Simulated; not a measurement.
# Se on Fe(100): the work function

The potential energy of an electron, averaged over planes parallel to the surface, for a clean slab of Fe(100) and one with Se on its upper face (LDA). Zero is each slab's Fermi level.

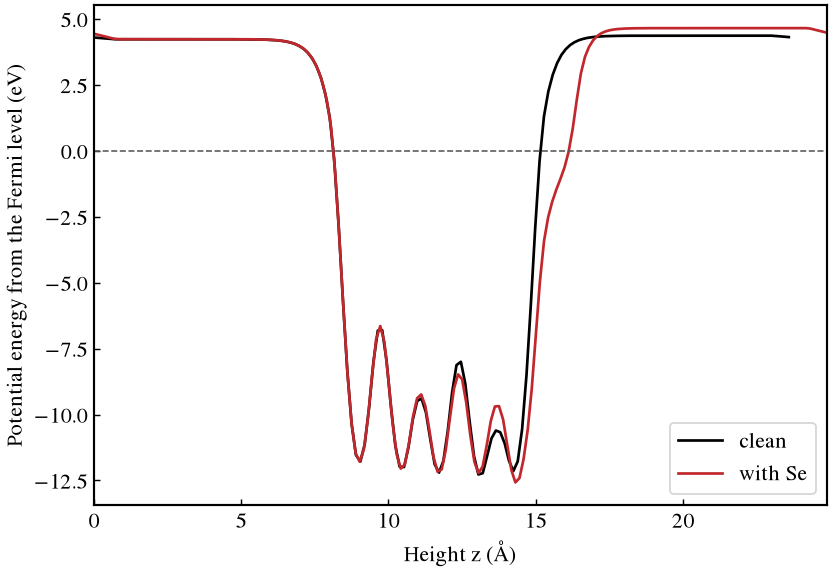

There is one Se atom to 16.5 Å² of surface. Se raises the work function of the covered face from 4.37 to 4.65 eV; the bare lower face of the same slab stays at 4.23 eV. A rise means that the layer carries a dipole with its negative end outwards, of 0.03 e Å for each adsorbate. The slopes at the cell's edges are the counter-step of the dipole correction.

Unless a measurement is named, the values are calculated.

Measured cost of the runs behind these results (LDA, spin-polarised, cutoff 420 eV), all on 4 threads of Arm Neoverse V1, shared host:

| run | formula | atoms | k-mesh | wall time |
| --- | --- | --- | --- | --- |
| relaxation of atoms | Fe | 5 | 10×10×1 | 86 s |
| relaxation of atoms and DOS | Fe10Se | 22 | 5×5×1 | 14 min |
